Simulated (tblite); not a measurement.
# C$_{2}$H$_{9}$FGe$_{2}$: energy and gradient calculation

The run: energy and gradient calculation of C$_{2}$H$_{9}$FGe$_{2}$, SMILES [CH3][GeH2][CH](F)[GeH3]. Method and program: GFN1-xTB, R-SCC, ALPB solvent acetonitrile (tblite 0.8.0).

The geometry comes from this level: GFN2-xTB.

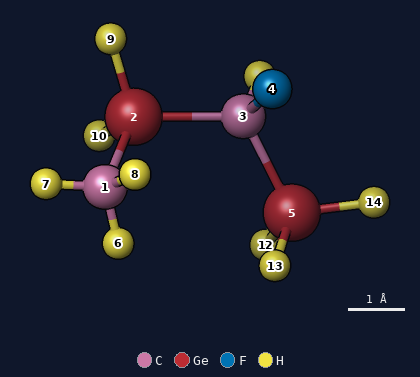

**Figure 1.** The input geometry (ball-and-stick view, seen at a tilt; atoms are numbered from 1 in the order of the input). Sticks mark near contacts.

## Input file (xtb_job.py)
```python
import json
import numpy as np
from ase import Atoms
from ase.units import Bohr
from tblite.ase import TBLite
from ase.units import kcal, mol as mol_
from ase.units import Debye

molecule = Atoms(["C", "Ge", "C", "F", "Ge", "H", "H", "H", "H", "H", "H", "H", "H", "H"], positions=Bohr * np.array([
    [-2.893265, 0.220833, 2.610146],
    [0.693813, -0.705378, 2.466074],
    [1.719915, -1.322941, -1.102712],
    [0.347124, -3.435560, -1.917203],
    [1.039633, 1.402781, -3.563891],
    [-3.213215, 2.026108, 1.679721],
    [-3.544767, 0.366512, 4.552804],
    [-4.021923, -1.207837, 1.656005],
    [1.214225, -3.100776, 3.912716],
    [2.372324, 1.326758, 3.543463],
    [3.707775, -1.882715, -1.194420],
    [2.495497, 3.725463, -2.882777],
    [-1.710769, 2.029963, -3.608829],
    [1.793652, 0.556770, -6.151077],
]))
start = molecule.get_positions()

molecule.calc = TBLite(
    method="GFN1-xTB",
    accuracy=100,
    solvation=("alpb", "acetonitrile", "bar1mol"),
)
print(f"E: {molecule.get_potential_energy() / (kcal / mol_):.6f} kcal/mol")
print(f"Dipole: {np.linalg.norm(molecule.get_dipole_moment()) / Debye:.4f} D")
for a, q in zip(molecule, molecule.get_charges()):
    print(f"{a.symbol}{a.index + 1} {q:+.4f}")
print("Forces (eV/angstrom):")
for a, F in zip(molecule, molecule.get_forces()):
    print(f"{a.symbol:<2} {F[0]:11.6f} {F[1]:11.6f} {F[2]:11.6f}")
json.dump(dict(energy=molecule.get_potential_energy(), forces=molecule.get_forces().tolist(), dipole=molecule.get_dipole_moment().tolist(), charges=molecule.get_charges().tolist(),
               symbols=molecule.get_chemical_symbols(), start=start.tolist(), final=molecule.positions.tolist()), open("results.json", "w"))
```

Run on 1 thread of Intel Xeon (Granite Rapids), 16 GiB of memory available, shared host.

Launched with:
```bash
python xtb_job.py
```

## What the program printed
```
------------------------------------------------------------
  cycle        total energy    energy error   density error
------------------------------------------------------------
      1     -17.18927287714  -1.7313607E+01   4.4827059E-01
      2     -17.43177617946  -2.4250330E-01   2.4690687E-01
      3     -17.43611167692  -4.3354975E-03   1.7725711E-01
      4     -17.50971840051  -7.3606724E-02   4.1096975E-02
      5     -17.51931370005  -9.5952995E-03   2.2482350E-02
      6     -17.52380421004  -4.4905100E-03   5.6796492E-03
      7     -17.52384311415  -3.8904106E-05   1.6522910E-03
------------------------------------------------------------

 total:                                   0.005 sec
E: -10996.377573 kcal/mol
Dipole: 1.7579 D
C1 -0.1524
Ge2 +0.1481
C3 +0.0657
F4 -0.2725
Ge5 +0.1263
H6 +0.0649
H7 +0.0675
H8 +0.0694
H9 -0.0382
H10 -0.0405
H11 +0.0537
H12 -0.0319
H13 -0.0312
H14 -0.0289
Forces (eV/angstrom):
C     0.524969   -0.147813    0.113741
Ge   -0.011523   -0.040398    0.082269
C    -0.427569    0.099593   -0.023260
F     0.094846   -0.021403   -0.020830
Ge    0.104760   -0.147536    0.045719
H    -0.076438    0.189238   -0.079152
H    -0.146758    0.043126    0.129664
H    -0.173076   -0.120142   -0.091805
H    -0.023990    0.194467   -0.029688
H    -0.073417   -0.116426   -0.014707
H     0.263873   -0.077121   -0.033492
H    -0.026691    0.011654   -0.024304
H    -0.002392    0.058348   -0.058375
H    -0.026595    0.074414    0.004220
```

## Summary

- outcome: converged
- total energy: −17.523843 hartree
- largest force: 0.557 eV/Å
- dipole moment: 1.76 D
- peak memory: 0.067 GiB

## Notes

Settings chosen away from the usual ones: accuracy. These settings are looser than, or depart from, a standard set-up, so the numbers are not reference values for this system.

Cost: the tblite run behind this (14 atoms in its input) took 0.12 s of wall time on one thread of Intel Xeon 6975P-C (Granite Rapids). The machine was shared with other jobs.
